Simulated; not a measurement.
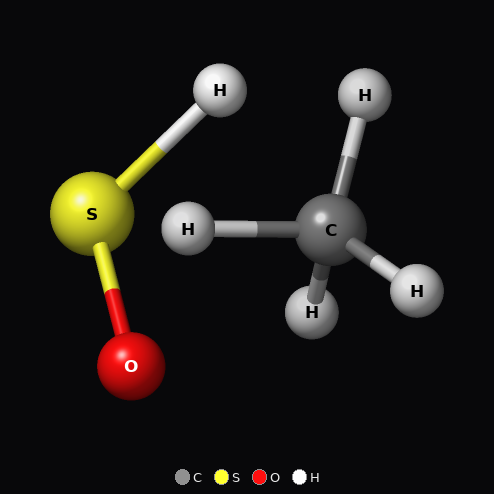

The picture shows the input geometry.

The calculation was set up as follows.

```yaml
crystal:
  periodic: [false, false, false]
  atoms:
    - {symbol: C, position_ang: [-1.170172, 0.869702, 0.081883]}
    - {symbol: S, position_ang: [1.224332, -0.512624, 0.576658]}
    - {symbol: O, position_ang: [1.175898, -1.673164, -0.336861]}
    - {symbol: H, position_ang: [-2.142534, 0.576181, 0.535542]}
    - {symbol: H, position_ang: [-1.069442, 0.491958, -0.950768]}
    - {symbol: H, position_ang: [-0.928106, 1.942961, 0.187397]}
    - {symbol: H, position_ang: [1.589872, 0.597249, -0.224928]}
    - {symbol: H, position_ang: [-0.478527, 0.298970, 0.824671]}
basis:
  gaussian: {orbitals: def2-TZVP}
total_charge: 1
hamiltonian: {xc: pbe0, dispersion: d4}
relax: {f_tol: 0.005, max_steps: 200}
```

Command:

```sh
dft run in.yaml --threads 2 --pin off --events-out ev --progress --plain --max-ram 4352MiB
```

Result (its end):

```
mean field -13984.39263669 eV, -513.9169504367 hartree, gradient 2.7e-5 eV, S^2 0.000000; 1 other end points of the search recorded, 0 dependent functions left out
the calculation of the forces begins
reference -13984.39266050 eV, -513.9169513114 hartree; 17, 17 occupied and 112, 112 virtual orbitals, 822 factors
Total energy: -13984.46771137 eV, -513.9197093803 hartree
Atom 0 at    -1.113853     0.832485     0.089837 Å, force     0.002774     0.002877     0.000876 eV/Å
Atom 1 at     1.171478    -0.480699     0.549884 Å, force    -0.001584    -0.002305     0.003048 eV/Å
Atom 2 at     1.135960    -1.578583    -0.367615 Å, force     0.000819     0.003456    -0.000445 eV/Å
Atom 3 at    -2.106539     0.632110     0.506593 Å, force    -0.000191     0.001160     0.001363 eV/Å
Atom 4 at    -1.013725     0.410464    -0.907503 Å, force     0.000688    -0.000666     0.001417 eV/Å
Atom 5 at    -0.827549     1.880079     0.149562 Å, force    -0.002764    -0.001354    -0.001271 eV/Å
Atom 6 at     1.466826     0.639544    -0.208001 Å, force     0.000331    -0.001040    -0.001808 eV/Å
Atom 7 at    -0.511277     0.255833     0.880838 Å, force    -0.000073    -0.002130    -0.003180 eV/Å
Dipole moment:    -0.065308     0.607394     0.223713 e Å
```

The PBE0-D4/def2-TZVP run behind this (8 atoms in its input) took 25 s (wall time) on 2 threads of Intel Xeon Platinum 8375C. The host was shared, and the program was a development build.
